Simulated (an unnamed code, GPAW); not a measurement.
# How KSrCl3 (model structure) absorbs and reflects light

Wanted: where KSrCl3 (model structure) starts to absorb, how strongly, and its refractive index. The cell was made here by substitution or stacking, whether or not such a phase is known. It was built so: All Ca replaced by Sr and F replaced by Cl in the Pm-3m structure of KCaF3. The cell is first relaxed with the unnamed code.

Calculated with GPAW 26.7.0; DFT, RPBE, plane-wave PAW (GPAW data sets), scalar-relativistic, RPA, optical limit.

## (1) Starting point

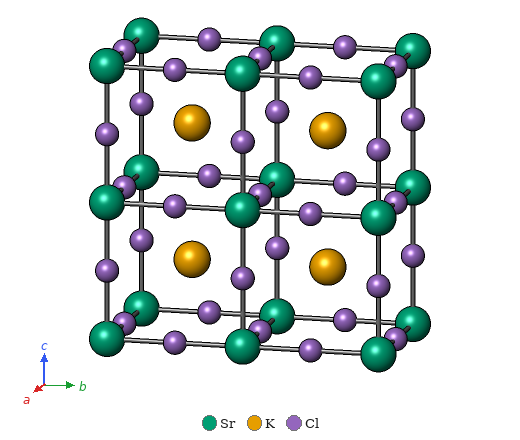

The starting structure, seen slightly off an axis (strontium teal, potassium orange, chlorine purple). 1×2×2 cells are drawn. Some periodic images of atoms are drawn too.

As a file:

```cif
data_structure
_symmetry_space_group_name_H-M 'P 1'
_symmetry_Int_Tables_number 1
_cell_length_a 5.6111
_cell_length_b 5.6111
_cell_length_c 5.6111
_cell_angle_alpha 90.000
_cell_angle_beta 90.000
_cell_angle_gamma 90.000
_cell_volume 176.66
loop_
_atom_site_label
_atom_site_type_symbol
_atom_site_fract_x
_atom_site_fract_y
_atom_site_fract_z
_atom_site_occupancy
Sr1 Sr 0.00000 0.00000 0.00000 1
K2 K 0.50000 0.50000 0.50000 1
Cl3 Cl 0.50000 0.00000 0.00000 1
Cl4 Cl 0.00000 0.00000 0.50000 1
Cl5 Cl 0.00000 0.50000 0.00000 1
```

## (2) Relaxation

Spectra hang on bond lengths, so the cell is first brought to its minimum.

This step: DFT, RPBE, plane-wave PAW, default files, scalar-relativistic, relaxation (unnamed code).

File input.yaml:

```yaml
crystal:
  lattice:
    - [5.61112095, 0.0, 0.0]
    - [0.0, 5.61112095, 0.0]
    - [0.0, 0.0, 5.61112095]
  atoms:
    - { symbol: Sr, position: [0.0, 0.0, 0.0] }
    - { symbol: K, position: [0.5, 0.5, 0.5] }
    - { symbol: Cl, position: [0.5, 0.0, 0.0] }
    - { symbol: Cl, position: [0.0, 0.0, 0.5] }
    - { symbol: Cl, position: [0.0, 0.5, 0.0] }
kpoints:
  mp_grid: { grid: [4, 4, 4] }
scf:
  occupations: { method: fermi_dirac, width: 0.05 }
hamiltonian:
  xc: rpbe
output:
  forces: true
  stress: true
relax:
  f_tol: 0.02
  max_steps: 50
  cell: {}
```

Started as:

```sh
$ dft run input.yaml --threads 1 --pin off --max-ram 4096MiB --backend cpu --events-out ev --progress --plain --runs-dir out
```

Numbers of over 12 decimals in the logs are rounded to 6 here.

The log of the run:

```text
Engine: dft, aarch64-unknown-linux-gnu
Pseudopotentials: kind: paw
Pseudopotential: Sr, paw, valence charge 10, recommended cutoff 420 eV (normal), Sr.paw
Pseudopotential: K, paw, valence charge 9, recommended cutoff 420 eV (normal), K.paw
Pseudopotential: Cl, paw, valence charge 7, recommended cutoff 420 eV (normal), Cl.paw
Functional definition: RPBE
  parameter kappa = 0.804
  parameter beta = 0.066725
  exchange = rpbe_x(kappa = kappa, mu = beta*pi^2/3)
  correlation = pbe_c(beta = beta)
Crystal: 5 atoms, lattice volume = 176.664 Å³
Basis set: ecut = 420 eV, 3407 PW (Γ), exchange–correlation on 80×80×80 points (8 copies of the dense FFT grid, shifted against one another)
Bands: 25, of which v1, the nominal top of the filled ones, is band 20 counted from 1 (19 counted from 0)
Symmetry: 48 space group operations
Space group: Pm-3m (ITA 221), of the structure as read, at distance tolerance 5.6e-5 Å
k-points: 10 of 64
Non-local potential: Sr, projectors of the file, l = 0: 3, l = 1: 2, l = 2: 2
Non-local potential: K, projectors of the file, l = 0: 3, l = 1: 2, l = 2: 2
Non-local potential: Cl, projectors of the file, l = 0: 2, l = 1: 2, l = 2: 2
PAW form: soft (Blöchl's): semilocal exchange-correlation on the pseudo side does not see the compensation charge
PAW frozen core: Sr, regenerated for the run's functional, and the local potential with it (the file was generated under x = pbe(κ = 0.804, μ = 0.219515), c = pbe(β = 0.066725))
PAW frozen core: K, regenerated for the run's functional, and the local potential with it (the file was generated under x = pbe(κ = 0.804, μ = 0.219515), c = pbe(β = 0.066725))
PAW frozen core: Cl, regenerated for the run's functional, and the local potential with it (the file was generated under x = pbe(κ = 0.804, μ = 0.219515), c = pbe(β = 0.066725))
PAW one-centre angular grid: Sr, 110 points (default); XC on 64 Gauss nodes
PAW one-centre angular grid: K, 110 points (default); XC on 64 Gauss nodes
PAW one-centre angular grid: Cl, 110 points (default); XC on 64 Gauss nodes
Initial density: superposition of atomic densities (neutral atoms: chi_scale 0, normalization atom), corrected by the library's trained network
Initial wavefunctions: pseudopotential atomic-orbital guess
Functional: x = rpbe, c = pbe(β = 0.066725)
SCF iter   1: F=—  HF=-8353.968582 eV  |F-HF|=—  |Δ(HF+E_count)|=         —  Δρ=2.44e-3  dr2=1.23e-2  ethr=1.77e-3  ⟨swp⟩=12.0  Hψ=1612  notcnv=0
preconditioner: auto → Resta (q_TF=auto, 2.130 Å⁻¹)  ε∞=2.4  [insulator: Δε(μ)=4.844 eV  Ē_g=13.977 eV  σ=0.050 eV  W_gap=1.00  n_scr=26 (ndim 8)  ℏωp=16.8 eV  f_vac=0.137  D(μ)=0.00/eV (n_scr^D=0)  ε∞_Penn≈2.4]
SCF iter   2: F=—  HF=-8353.968403 eV  |F-HF|=—  |Δ(HF+E_count)|=   1.79e-4  Δρ=1.29e-3  dr2=2.60e-3  ethr=3.08e-5  ⟨swp⟩=2.2  Hψ=456  notcnv=0  defer=2
SCF iter   3: F=—  HF=-8353.968505 eV  |F-HF|=—  |Δ(HF+E_count)|=   1.02e-4  Δρ=2.59e-4  dr2=1.89e-4  ethr=6.49e-6  ⟨swp⟩=2.2  Hψ=332  notcnv=0  defer=2
SCF iter   4: F=—  HF=-8353.968557 eV  |F-HF|=—  |Δ(HF+E_count)|=   5.21e-5  Δρ=5.42e-5  dr2=4.59e-6  ethr=4.73e-7  ⟨swp⟩=2.0  Hψ=334  notcnv=0  defer=2
SCF iter   5: F=—  HF=-8353.968779 eV  |F-HF|=—  |Δ(HF+E_count)|=   2.22e-4  Δρ=8.59e-6  dr2=1.03e-7  ethr=1.15e-8  ⟨swp⟩=2.0  Hψ=441  notcnv=0  defer=3
SCF iter   6: F=-8353.968779 eV  HF=-8353.968779 eV  |F-HF|=5.68e-9  |Δ(HF+E_count)|=   3.01e-7  Δρ=1.42e-6  dr2=4.04e-9  ethr=2.50e-10  ⟨swp⟩=5.0  Hψ=967  notcnv=0
SCF 1 converged in 6 iterations: F = -8353.968779 eV  dr2 = 4.04e-9
  greatest PAW one-centre occupation: 0.988 electrons in one spin orbital (limit 2), on the K atom at site 1 (counted from 0), in its partial waves of l = 0
relax step   1: F+E_penalty+E_count = -8353.96877946 eV  Δ(F+E_penalty+E_count) = +0.000e0 eV  max|allowed force component| = 4.667e-30 eV/Å  Δτ_max = 0.0000 Å  P = +2.018 GPa  Ω = 176.664 Å³  (6 SCF iters, dr2 threshold 1.00e-7 eV, accepted)
Crystal: 5 atoms, lattice volume = 185.917 Å³
Basis set: ecut = 420 eV, 3695 PW (Γ), exchange–correlation on 80×80×80 points (8 copies of the dense FFT grid, shifted against one another)
Initial density: handed on by an earlier stage of this run
Initial wavefunctions: those handed on with the density
iter 1 solved again at ethr=3.72e-5 eV; its pass at ethr=3.10e-3 eV (dr2=1.49e-2 eV) is discarded
SCF iter   1: F=—  HF=-8354.055797 eV  |F-HF|=—  |Δ(HF+E_count)|=         —  Δρ=1.69e-3  dr2=1.53e-2  ethr=3.72e-5  ⟨swp⟩=1.0  Hψ=1427  notcnv=0
preconditioner: auto → Resta (q_TF=auto, 2.112 Å⁻¹)  ε∞=2.4  [insulator: Δε(μ)=4.694 eV  Ē_g=13.862 eV  σ=0.050 eV  W_gap=1.00  n_scr=26 (ndim 8)  ℏωp=16.3 eV  f_vac=0.185  D(μ)=0.00/eV (n_scr^D=0)  ε∞_Penn≈2.4]
SCF iter   2: F=—  HF=-8354.050055 eV  |F-HF|=—  |Δ(HF+E_count)|=   5.74e-3  Δρ=8.62e-4  dr2=4.03e-3  ethr=3.72e-5  ⟨swp⟩=3.0  Hψ=421  notcnv=0
SCF iter   3: F=—  HF=-8354.048392 eV  |F-HF|=—  |Δ(HF+E_count)|=   1.66e-3  Δρ=2.55e-4  dr2=1.55e-4  ethr=1.01e-5  ⟨swp⟩=2.8  Hψ=493  notcnv=0
SCF iter   4: F=—  HF=-8354.048625 eV  |F-HF|=—  |Δ(HF+E_count)|=   2.33e-4  Δρ=5.81e-5  dr2=9.13e-6  ethr=3.88e-7  ⟨swp⟩=2.0  Hψ=435  notcnv=0
SCF iter   5: F=-8354.048636 eV  HF=-8354.048635 eV  |F-HF|=1.04e-6  |Δ(HF+E_count)|=   9.93e-6  Δρ=1.57e-5  dr2=4.46e-7  ethr=1.25e-9  ⟨swp⟩=4.0  Hψ=1193  notcnv=0
SCF 2 converged in 5 iterations: F = -8354.048636 eV  dr2 = 4.46e-7
relax step   2: F+E_penalty+E_count = -8354.04863646 eV  Δ(F+E_penalty+E_count) = -7.986e-2 eV  max|allowed force component| = 5.824e-30 eV/Å  Δτ_max = 0.0000 Å  P = +0.805 GPa  Ω = 185.917 Å³  energy of the carried Pulay correction = -1.095e-4 eV  (5 SCF iters, dr2 threshold 5.00e-7 eV, accepted)
Crystal: 5 atoms, lattice volume = 192.607 Å³
Basis set: ecut = 420 eV, 3791 PW (Γ), exchange–correlation on 80×80×80 points (8 copies of the dense FFT grid, shifted against one another)
iter 1 solved again at ethr=1.79e-5 eV; its pass at ethr=3.10e-3 eV (dr2=7.17e-3 eV) is discarded
SCF iter   1: F=—  HF=-8354.070475 eV  |F-HF|=—  |Δ(HF+E_count)|=         —  Δρ=1.15e-3  dr2=7.37e-3  ethr=1.79e-5  ⟨swp⟩=1.0  Hψ=1421  notcnv=0
preconditioner: auto → Resta (q_TF=auto, 2.100 Å⁻¹)  ε∞=2.4  [insulator: Δε(μ)=4.602 eV  Ē_g=13.787 eV  σ=0.050 eV  W_gap=1.00  n_scr=26 (ndim 8)  ℏωp=16.1 eV  f_vac=0.194  D(μ)=0.00/eV (n_scr^D=0)  ε∞_Penn≈2.4]
SCF iter   2: F=—  HF=-8354.067733 eV  |F-HF|=—  |Δ(HF+E_count)|=   2.74e-3  Δρ=5.74e-4  dr2=1.86e-3  ethr=1.79e-5  ⟨swp⟩=2.6  Hψ=387  notcnv=0
SCF iter   3: F=—  HF=-8354.066958 eV  |F-HF|=—  |Δ(HF+E_count)|=   7.75e-4  Δρ=1.66e-4  dr2=8.84e-5  ethr=4.65e-6  ⟨swp⟩=2.5  Hψ=474  notcnv=0
SCF iter   4: F=—  HF=-8354.067144 eV  |F-HF|=—  |Δ(HF+E_count)|=   1.87e-4  Δρ=3.98e-5  dr2=4.12e-6  ethr=2.21e-7  ⟨swp⟩=3.0  Hψ=499  notcnv=0
SCF iter   5: F=-8354.067149 eV  HF=-8354.067149 eV  |F-HF|=4.30e-7  |Δ(HF+E_count)|=   4.60e-6  Δρ=9.20e-6  dr2=1.72e-7  ethr=1.25e-9  ⟨swp⟩=5.0  Hψ=1039  notcnv=0
SCF 3 converged in 5 iterations: F = -8354.067149 eV  dr2 = 1.72e-7
relax step   3: F+E_penalty+E_count = -8354.06714945 eV  Δ(F+E_penalty+E_count) = -1.851e-2 eV  max|allowed force component| = 2.544e-30 eV/Å  Δτ_max = 0.0000 Å  P = +0.107 GPa  Ω = 192.607 Å³  energy of the carried Pulay correction = -1.852e-4 eV  (5 SCF iters, dr2 threshold 5.00e-7 eV, accepted)
[...]
relax step   4: F+E_penalty+E_count = -8354.06751818 eV  Δ(F+E_penalty+E_count) = -3.687e-4 eV  max|allowed force component| = 1.738e-29 eV/Å  Δτ_max = 0.0000 Å  P = -0.002 GPa  Ω = 193.774 Å³  energy of the carried Pulay correction = -1.981e-4 eV  (5 SCF iters, dr2 threshold 2.86e-8 eV, accepted)
Initial wavefunctions: pseudopotential atomic-orbital guess (no wavefunctions were taken with the density)
iter 1 solved again at ethr=5.46e-8 eV; its pass at ethr=3.10e-3 eV (dr2=2.19e-5 eV) is discarded
SCF iter   1: F=—  HF=-8354.067582 eV  |F-HF|=—  |Δ(HF+E_count)|=         —  Δρ=4.43e-5  dr2=4.37e-7  ethr=5.46e-8  ⟨swp⟩=4.6  Hψ=2540  notcnv=0
preconditioner: auto → Resta (q_TF=auto, 2.097 Å⁻¹)  ε∞=2.4  [insulator: Δε(μ)=4.562 eV  Ē_g=13.766 eV  σ=0.050 eV  W_gap=1.00  n_scr=26 (ndim 8)  ℏωp=16.0 eV  f_vac=0.188  D(μ)=0.00/eV (n_scr^D=0)  ε∞_Penn≈2.4]
SCF iter   2: F=—  HF=-8354.067809 eV  |F-HF|=—  |Δ(HF+E_count)|=   2.27e-4  Δρ=2.24e-5  dr2=1.16e-7  ethr=1.09e-9  ⟨swp⟩=2.0  Hψ=455  notcnv=0
SCF iter   3: F=—  HF=-8354.067826 eV  |F-HF|=—  |Δ(HF+E_count)|=   1.71e-5  Δρ=4.03e-6  dr2=6.41e-9  ethr=2.89e-10  ⟨swp⟩=2.0  Hψ=441  notcnv=0
SCF iter   4: F=—  HF=-8354.067827 eV  |F-HF|=—  |Δ(HF+E_count)|=   3.63e-7  Δρ=8.18e-7  dr2=5.80e-10  ethr=1.60e-11  ⟨swp⟩=2.0  Hψ=400  notcnv=0
SCF iter   5: F=-8354.067827 eV  HF=-8354.067827 eV  |F-HF|=3.11e-10  |Δ(HF+E_count)|=   2.66e-9  Δρ=2.16e-7  dr2=4.76e-11  ethr=1.00e-12  ⟨swp⟩=4.0  Hψ=1210  notcnv=0
SCF 5 converged in 5 iterations: F = -8354.067827 eV  dr2 = 4.76e-11
relax step   5: F+E_penalty+E_count = -8354.06782651 eV  Δ(F+E_penalty+E_count) = -3.083e-4 eV  max|allowed force component| = 1.473e-29 eV/Å  Δτ_max = 0.0000 Å  P = +0.001 GPa  Ω = 193.774 Å³  stress off target by 7.88e-4 GPa  SCF on the basis re-selected at this cell (its energy is not comparable with the rows above)  (5 SCF iters)
basis re-selected at this cell: Δ(F+E_penalty+E_count) = -3.083e-4 eV, ΔP = +0.003 GPa vs the last step (what re-selecting the basis moved, of the pressure what is left beyond the Pulay correction that the steps carried, after the strain that the cell walked since its last selection, with what the two solves' SCF thresholds leave and, on support functions, any second-order correction that the steps lacked; it is no m [...]
SCF converged after 5 iterations
Free energy (F): -8354.067827 eV
Harris-Foulkes:  -8354.067827 eV  (|F-HF|=3.11e-10)
Internal energy: -8354.067827 eV  (E = F + TS)
E sigma→0 (E₀):  -8354.067827 eV
Fermi energy:    2.647968 eV
--- Per-component energies (eV) ---
  E_band       = -358.847986
  E_kinetic    = 982.270595
  E_local      = -2414.576204  (includes V_loc(G=0)·N_el)
  E_nonlocal   = 295.924609
  E_hartree    = 765.101428
  E_xc         = -634.003262
  E_vxc        = -695.407031  (∫ρ·V_xc dr)
  E_paw        = -5473.874599  (= ΣΔE_a)
  E_vpaw       = -57.263095  (= ΣTr[D̂ρ^β])
  E_aug_tail   = 0.000258  (compensation charges beyond the density's cutoff)
  E_ewald      = -1874.668688
  E_core_change = -0.241964  (= ΣΔE_core)
  E_smearing   = -0.000000  (= −TS)
  E_closure    = -0.000000  (closes the sum)
  Σ components = -8354.067827   (vs F -8354.067827, Δ=0.00e0)
--- Forces (eV/Å), atoms counted from 1 ---
  atom   1  Sr    -0.00000000     0.00000000     0.00000000
  atom   2  K     -0.00000000     0.00000000    -0.00000000
  atom   3  Cl    -0.00000000    -0.00000000     0.00000000
  atom   4  Cl     0.00000000     0.00000000     0.00000000
  atom   5  Cl    -0.00000000    -0.00000000    -0.00000000
  max |Σ_I F_I| component: 1.13e-29 eV/Å
--- Stress (GPa, compression-positive) ---
        0.000788       0.000000       0.000000
        0.000000       0.000788      -0.000000
        0.000000      -0.000000       0.000788
  P = ⅓ Tr σ = 0.0008 GPa (0.008 kbar)
--- Relaxed structure (4 steps of the walk, 4 accepted, 1 SCFs on fresh bases) ---
  F+E_penalty+E_count = -8354.06782651 eV   max|allowed force component| = 1.473e-29 eV/Å   (the final SCF, on the basis selected at the relaxed cell)
  cell:  # Å, volume = 193.7744 Å³
    - [5.786716, 0, 0]
    - [0, 5.786716, 0.0]
    - [0, 0.0, 5.786716]
  atoms:
    - { symbol: Sr, position: [0, 0, 0] }
    - { symbol: K, position: [0.500000, 0.500000, 0.500000] }
    - { symbol: Cl, position: [0.500000, 0, 0] }
    - { symbol: Cl, position: [0, 0, 0.500000] }
    - { symbol: Cl, position: [0, 0.500000, 0] }
```

It took 12 s on 1 thread of Arm Neoverse V1, shared host; peak memory 0.39 GiB.

Step by step:

| step | energy less that of the first step (eV) | largest force component (eV/Å) | pressure (GPa) | volume (Å³) |
| --- | --- | --- | --- | --- |
| 1 | 0.0000 | 0.0000 | 2.02 | 176.66 |
| 2 | -0.0799 | 0.0000 | 0.80 | 185.92 |
| 3 | -0.0984 | 0.0000 | 0.11 | 192.61 |
| 4 | -0.0987 | 0.0000 | 0.00 | 193.77 |
| 5* | -0.0990 | 0.0000 | 0.00 | 193.77 |

Relaxation steps marked * repeat the geometry before them on a plane-wave basis chosen anew for their cell, so energy and pressure can jump there.

Forces are held to the 48 operations that the run works with; a distortion that breaks them can't arise in this run.

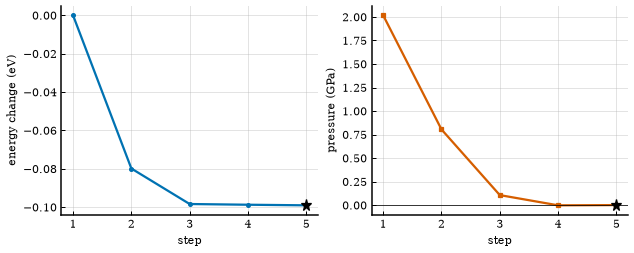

Energy and pressure along the relaxation. Stars mark steps on a basis chosen anew.

| conventional cell, symmetrised | before | after | change |
| --- | --- | --- | --- |
| a (Å) | 5.611 | 5.787 | +3.1 % |
| b (Å) | 5.611 | 5.787 | +3.1 % |
| c (Å) | 5.611 | 5.787 | +3.1 % |
| volume (Å³/atom) | 35.33 | 38.75 | +9.7 % |

The relaxed structure:

```xyz
5
Lattice="5.7867 0.0000 0.0000 0.0000 5.7867 0.0000 0.0000 0.0000 5.7867" Properties=species:S:1:pos:R:3 pbc="T T T"
Sr    0.0000    0.0000    0.0000
K     2.8934    2.8934    2.8934
Cl    2.8934    0.0000    0.0000
Cl    0.0000    0.0000    2.8934
Cl    0.0000    2.8934    0.0000
```

The relaxation ends with a pressure of 0.00 GPa.

(Continued in part 2 of 3.)

[Machine, clock and banner lines and Python warnings are left out of the logs.]

[Logs are printed without paths, hosts, clocks, repeated set-up lines and the standing remarks that a program may print on its own settings, such as how far it seeks lower states.]

[Hosts, paths, dates, database ids (printed as entryN), source tags and the programs' standing remarks are cut or masked in the printed files.]
